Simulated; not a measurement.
**Single-point calculation of MoS₂**

- system: MoS₂ (slab, 6 atoms in the cell)
- method: DFT, PBE, dispersion d3bj, plane waves, PAW, PAW set soft_1, Ueff = 5 eV on Mo d, no spin polarisation

Figures and captions count atoms from 1; the log counts them from 0 in places.

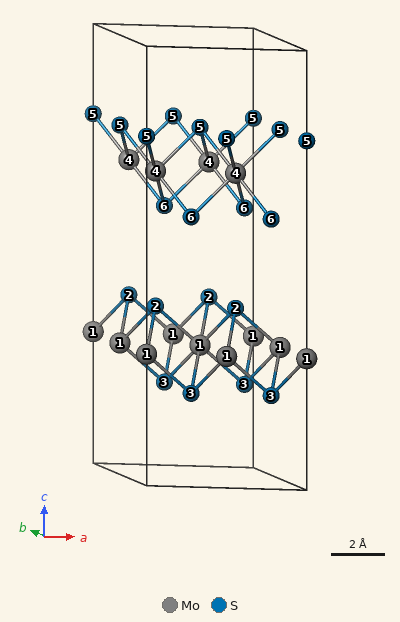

The input geometry (ball-and-stick view of the 2 × 2 repeat of the cell, with the vacuum cut short, seen slightly off an axis; atoms are numbered from 1 in the order of the input). Near neighbours in the crystal (not all of them lie inside the picture): Mo has 6 S at 2.42 Å; S has 3 Mo at 2.42 Å.

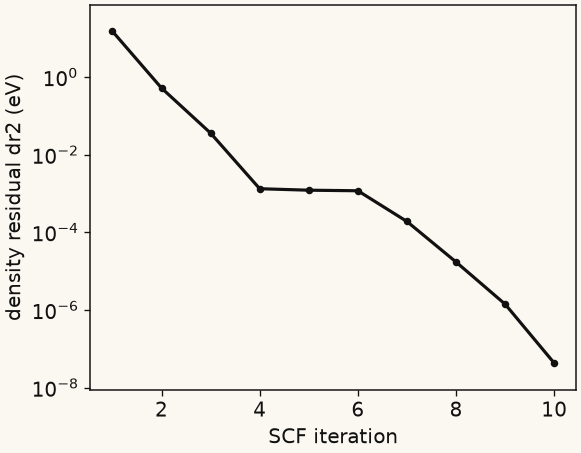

Convergence of the self-consistent field: density residual dr2 against the SCF iteration. The residual falls at every step.

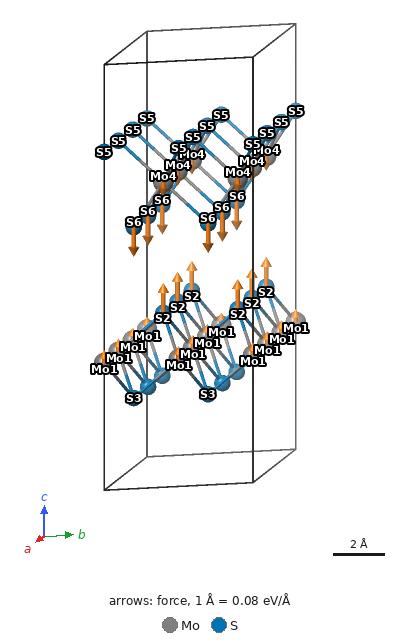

Forces on the atoms as orange arrows (ball-and-stick view of the 3 × 2 repeat of the cell, with the vacuum cut short, seen slightly off an axis; atoms are numbered from 1 in the order of the input); the smallest are left out. The largest act on S2, S6 (0.10 eV/Å); Mo4 (0.05 eV/Å); Mo1 (0.04 eV/Å). The geometry is not a stationary point of this energy.

The input and output of the run follow.

### The input
```yaml
crystal:
  lattice:
    - [3.134819177, 0.0, 0.0]
    - [-1.5674095885, 2.7148330435, 0.0]
    - [0.0, 0.0, 23.9379461696]
  atoms:
    - { symbol: Mo, position: [0.0, 0.0, 0.2552218348] }
    - { symbol: S, position: [0.3333333333, 0.6666666667, 0.3224576173] }
    - { symbol: S, position: [0.6666666667, 0.3333333333, 0.1879860523] }
    - { symbol: Mo, position: [1.3333333333, 1.6666666667, 0.5417532288] }
    - { symbol: S, position: [1.0, 1.0, 0.6089890113] }
    - { symbol: S, position: [0.6666666667, 1.3333333333, 0.4745174462] }
kpoints:
  mp_grid: { grid: [12, 12, 1] }
hamiltonian:
  xc: pbe
  pseudopotentials: { kind: paw, paw: { folder: soft_1 } }
  dispersion: d3bj
  hubbard: { sites: [{ species: Mo, l: d, u_eff: 5.0 }], double_counting: amf }
scf:
  occupations: { method: gaussian, width: 0.1 }
output:
  forces: true
  eigenvalues: true
efield:
  axis: 3
  dipole_correction: true
  ramp_width: 0.04
```

Launch command:
```bash
dft run input.yaml --threads 2 --pin off --max-ram 6144MiB --backend cpu --events-out ev --progress --plain --runs-dir out
```

### Log
```
Mo: projections on atomic orbitals take those of the free atom [Ar 3d10] 4s2 4p6 4d5 5s1, of charge +0.00 (hamiltonian.pseudopotentials.projection_atoms); the dataset's partial waves leave at most 6.0e-6 of an orbital's norm unspanned inside its sphere
S: projections on atomic orbitals take those of the free atom [Ne] 3s2 3p4, of charge +0.00 (hamiltonian.pseudopotentials.projection_atoms); the dataset's partial waves leave at most 1.5e-7 of an orbital's norm unspanned inside its sphere
Engine: dft, x86_64-unknown-linux-gnu
Pseudopotentials: kind: paw
Pseudopotential: Mo, paw, valence charge 14, recommended cutoff 420 eV (normal), [file]
Pseudopotential: S, paw, valence charge 6, recommended cutoff 420 eV (normal), [file]
Functional definition: PBE
  parameter kappa = 0.804
  parameter beta = 0.06672455060314922
  exchange = pbe_x(kappa = kappa, mu = beta*pi^2/3)
  correlation = pbe_c(beta = beta)
Crystal: 6 atoms, lattice volume = 203.724 Å³
Basis set: ecut = 420 eV, 3957 PW (Γ), exchange–correlation on 48×48×324 points (8 copies of the dense FFT grid, shifted against one another)
Bands: 32, of which v1, the nominal top of the filled ones, is band 26 counted from 1 (25 counted from 0)
Symmetry: 6 space group operations
Space group: P3m1 (ITA 156), of the structure as read, at distance tolerance 5.9e-5 Å
k-points: 19 of 144 (time reversal used)
Non-local potential: Mo, projectors of the file, l = 0: 3, l = 1: 2, l = 2: 2, l = 3: 1
Non-local potential: S, projectors of the file, l = 0: 2, l = 1: 2, l = 2: 1
PAW form: soft (Blöchl's): semilocal exchange-correlation on the pseudo side does not see the compensation charge
PAW one-centre angular grid: Mo, 590 points (default); XC on 64 Gauss nodes
PAW one-centre angular grid: S, 110 points (default); XC on 64 Gauss nodes
Initial density: superposition of atomic densities (neutral atoms: chi_scale 0, normalization atom)
Initial wavefunctions: pseudopotential atomic-orbital guess
Functional: x = pbe(κ = 0.804, μ = 0.2195149727645171), c = pbe(β = 0.06672455060314922)
SCF iter   1: F=—  HF=-13529.202525 eV  |F-HF|=—  |Δ(HF+E_count)|=         —  Δρ=6.59e-2  dr2=1.50e1  ethr=3.10e-3  p=-0.000 e·Å  D=-5.01e-7 V/Å  ΔV_dip=0.00 eV  dr2_dipole=4.75e-5  V_vac-E_F(+/−)=5.44/5.44 eV  ⟨swp⟩=9.8  Hψ=3728  notcnv=0
efield: sawtooth ramp at fractional position 0.8785 (placed from the atoms, in the widest stretch of the axis that holds none; the zero of the levels goes with the place), width 0.0400; the density the first Hamiltonian is built on has a dipole p = -0.000 e·Å; the dipole correction subtracts the counter field D = -5.01e-7 V/Å, which shifts the + side's vacuum level by +0.00 eV against the − side's; the planar-averaged density in the ramp window peaks in size at 9.2e-7 e/Å³
preconditioner: auto → LDOS  [metal: Δε(μ)=0.016 eV  Ē_g=8.286 eV  σ=0.100 eV  W_gap=0.09  n_scr=16 (ndim 8)  ℏωp=15.6 eV  f_vac=0.436  D(μ)=3.95/eV (n_scr^D=14)  β→1.0]
SCF iter   2: F=—  HF=-13526.083829 eV  |F-HF|=—  |Δ(HF+E_count)|=    3.12e0  Δρ=2.46e-2  dr2=5.18e-1  ethr=3.10e-3  p=0.000 e·Å  D=9.21e-6 V/Å  ΔV_dip=-0.00 eV  dr2_dipole=2.07e-4  V_vac-E_F(+/−)=5.21/5.21 eV  ⟨swp⟩=3.9  Hψ=1832  notcnv=0  defer=21
SCF iter   3: F=—  HF=-13526.229129 eV  |F-HF|=—  |Δ(HF+E_count)|=   1.45e-1  Δρ=6.76e-3  dr2=3.57e-2  ethr=9.96e-4  p=-0.000 e·Å  D=-2.33e-4 V/Å  ΔV_dip=0.01 eV  dr2_dipole=2.65e-4  V_vac-E_F(+/−)=5.16/5.15 eV  ⟨swp⟩=3.2  Hψ=1251  notcnv=0  defer=19
SCF iter   4: F=—  HF=-13526.243891 eV  |F-HF|=—  |Δ(HF+E_count)|=   1.48e-2  Δρ=1.19e-3  dr2=1.32e-3  ethr=6.87e-5  p=0.000 e·Å  D=3.84e-5 V/Å  ΔV_dip=-0.00 eV  dr2_dipole=2.70e-5  V_vac-E_F(+/−)=5.15/5.15 eV  ⟨swp⟩=2.9  Hψ=1169  notcnv=0  defer=19
SCF iter   5: F=—  HF=-13526.248180 eV  |F-HF|=—  |Δ(HF+E_count)|=   4.29e-3  Δρ=9.94e-4  dr2=1.21e-3  ethr=2.55e-6  p=0.000 e·Å  D=1.19e-4 V/Å  ΔV_dip=-0.00 eV  dr2_dipole=2.86e-6  V_vac-E_F(+/−)=5.16/5.17 eV  ⟨swp⟩=2.6  Hψ=1136  notcnv=0  defer=19
SCF iter   6: F=—  HF=-13526.249941 eV  |F-HF|=—  |Δ(HF+E_count)|=   1.76e-3  Δρ=8.14e-4  dr2=1.17e-3  ethr=2.33e-6  p=-0.000 e·Å  D=-1.33e-4 V/Å  ΔV_dip=0.00 eV  dr2_dipole=1.12e-4  V_vac-E_F(+/−)=5.16/5.16 eV  ⟨swp⟩=2.0  Hψ=981  notcnv=0  defer=19
SCF iter   7: F=—  HF=-13526.251474 eV  |F-HF|=—  |Δ(HF+E_count)|=   1.53e-3  Δρ=2.30e-4  dr2=1.89e-4  ethr=2.25e-6  p=-0.000 e·Å  D=-8.58e-5 V/Å  ΔV_dip=0.00 eV  dr2_dipole=2.27e-5  V_vac-E_F(+/−)=5.16/5.16 eV  ⟨swp⟩=2.0  Hψ=1087  notcnv=0  defer=19
SCF iter   8: F=—  HF=-13526.251512 eV  |F-HF|=—  |Δ(HF+E_count)|=   3.89e-5  Δρ=7.86e-5  dr2=1.71e-5  ethr=3.64e-7  p=-0.000 e·Å  D=-9.27e-5 V/Å  ΔV_dip=0.00 eV  dr2_dipole=3.90e-6  V_vac-E_F(+/−)=5.16/5.16 eV  ⟨swp⟩=2.1  Hψ=845  notcnv=0  defer=19
SCF iter   9: F=—  HF=-13526.251526 eV  |F-HF|=—  |Δ(HF+E_count)|=   1.37e-5  Δρ=2.76e-5  dr2=1.40e-6  ethr=3.29e-8  p=-0.000 e·Å  D=-9.23e-5 V/Å  ΔV_dip=0.00 eV  dr2_dipole=2.00e-7  V_vac-E_F(+/−)=5.16/5.16 eV  ⟨swp⟩=2.2  Hψ=962  notcnv=0  defer=19
SCF iter  10: F=-13526.251527 eV  HF=-13526.251527 eV  |F-HF|=1.31e-7  |Δ(HF+E_count)|=   8.02e-7  Δρ=6.53e-6  dr2=4.25e-8  ethr=1.92e-10  p=-0.000 e·Å  D=-9.31e-5 V/Å  ΔV_dip=0.00 eV  dr2_dipole=2.14e-9  V_vac-E_F(+/−)=5.16/5.16 eV  ⟨swp⟩=10.2  Hψ=3834  notcnv=0
SCF 1 converged in 10 iterations: F = -13526.251527 eV  dr2 = 4.25e-8
  greatest PAW one-centre occupation: 0.999 electrons in one spin orbital (limit 2), on the Mo atom at site 3 (counted from 0), in its partial waves of l = 0
SCF converged after 10 iterations
Free energy (F): -13526.251527 eV
Harris-Foulkes:  -13526.251527 eV  (|F-HF|=1.31e-7)
Internal energy: -13526.237017 eV  (E = F + TS)
E sigma→0 (E₀):  -13526.244272 eV
Entropy (-TS):   -0.014510 eV (-2.418 meV/atom)
Fermi energy:    3.350128 eV
Dipole field:    D = -0.000155 V/Å  (p = -0.000174 e·Å, saw-weighted, corrected)
Work function:   Φ+ = 5.1627 eV   Φ− = 5.1590 eV
Levels:          The Fermi level and band energies are counted from a zero that moves with the ramp; work functions are not
--- Per-component energies (eV) ---
  E_band       = -709.204571
  E_kinetic    = 1267.212656
  E_local      = -30249.070691  (includes V_loc(G=0)·N_el)
  E_nonlocal   = 434.489184
  E_hartree    = 14482.846680
  E_xc         = -707.742761
  E_vxc        = -769.916252  (∫ρ·V_xc dr)
  E_hubbard    = -0.195753  (on-site DFT+U / exact-exchange correction)
  E_vhub       = -0.391520  (the Hubbard potential's part of the band-sum identity)
  E_paw        = -8857.367684  (= ΣΔE_a)
  E_vpaw       = -357.231775  (= ΣTr[D̂ρ^β])
  E_aug_tail   = 0.000091  (compensation charges beyond the density's cutoff)
  E_efield     = 0.000000  (sawtooth field / dipole correction)
  E_vefield    = 0.000000  (∫n·V_field dr)
  E_ewald      = 10105.723218
  E_disp       = -2.131959  (pairwise vdW)
  E_smearing   = -0.014510  (= −TS)
  E_closure    = 0.000000  (closes the sum)
  Σ components = -13526.251527   (vs F -13526.251527, Δ=0.00e0)
DFT+U double counting: amf (around mean field; hamiltonian.hubbard.double_counting)
--- Forces (eV/Å), atoms counted from 1 ---
  atom   1  Mo     0.00000000     0.00000000     0.04209326
  atom   2  S      0.00000000     0.00000000     0.09621614
  atom   3  S     -0.00000000    -0.00000000     0.00434885
  atom   4  Mo    -0.00000000    -0.00000000    -0.04791066
  atom   5  S     -0.00000000    -0.00000000     0.00054177
  atom   6  S     -0.00000000     0.00000000    -0.09529045
  max |Σ_I F_I| component: 1.09e-6 eV/Å
--- Band table (eV; the first three rows and the last of 19) ---
  k-point 0: bands = ["-58.3092", "-58.3083", "-32.3780", "-32.3760", "-32.2473", "-32.2473", "-32.2449", "-32.2449", "-11.5609", "-11.5200", "-10.4584", "-10.3942", "-3.2018", "-2.9903", "-0.0412", "-0.0412", "-0.0394", "-0.0394", "0.0322", "0.5776", "2.0879", "2.3191", "2.3191", "2.3206", "2.3206", "2.4666", "3.3810", "3.3810", "3.3933", "3.3933", "6.7872", "6.7872"]
  k-point 1: bands = ["-58.3061", "-58.3052", "-32.3723", "-32.3703", "-32.2765", "-32.2741", "-32.2539", "-32.2515", "-11.4473", "-11.4066", "-10.4121", "-10.3502", "-3.0537", "-2.8421", "-0.7076", "-0.5481", "0.0273", "0.0299", "0.5540", "0.9040", "1.7677", "1.8076", "1.9990", "2.0033", "2.1371", "2.4048", "3.4444", "3.5209", "3.6632", "3.6757", "6.4433", "6.4630"]
  k-point 2: bands = ["-58.2976", "-58.2968", "-32.3575", "-32.3571", "-32.3531", "-32.3523", "-32.2720", "-32.2696", "-11.1222", "-11.0820", "-10.2805", "-10.2251", "-2.6451", "-2.4359", "-1.3559", "-1.2089", "0.1453", "0.1499", "0.3314", "0.3831", "1.0812", "1.3245", "1.5754", "1.5822", "2.0597", "2.2373", "3.5624", "3.7334", "4.0205", "4.0374", "5.9436", "6.0815"]
  k-point 18: bands = ["-58.2578", "-58.2570", "-32.5415", "-32.5415", "-32.5391", "-32.5391", "-32.2809", "-32.2789", "-9.2496", "-9.2495", "-9.2456", "-9.2439", "-2.3593", "-2.3569", "-2.3517", "-2.3481", "-2.1017", "-2.0991", "-0.4974", "-0.4165", "-0.3999", "-0.3850", "-0.3847", "-0.3137", "3.6490", "3.7090", "3.7108", "3.7744", "4.3869", "4.3934", "6.7648", "6.8706"]
Occupation matrices written to [file]
```

### Key numbers

- outcome: converged
- electrons treated: 52
- free energy: −13526.2515 eV
- Fermi energy: 3.350 eV
- gap on the k-point mesh: none (metallic)
- largest force (length of the vector): 0.096 eV/Å
- hardware: 2 threads of Intel Xeon (Granite Rapids), 32 GiB of memory available, shared host
- wall time: 3.7 s (CPU time 7.1 s)
- peak memory: 0.52 GiB

### Notes

Settings chosen away from the usual ones: hamiltonian.hubbard set to {"sites": [{"species": "Mo", "l": "d", "u_eff": 5.0}], "double_counting": "amf"}; basis.ecutwfc removed.
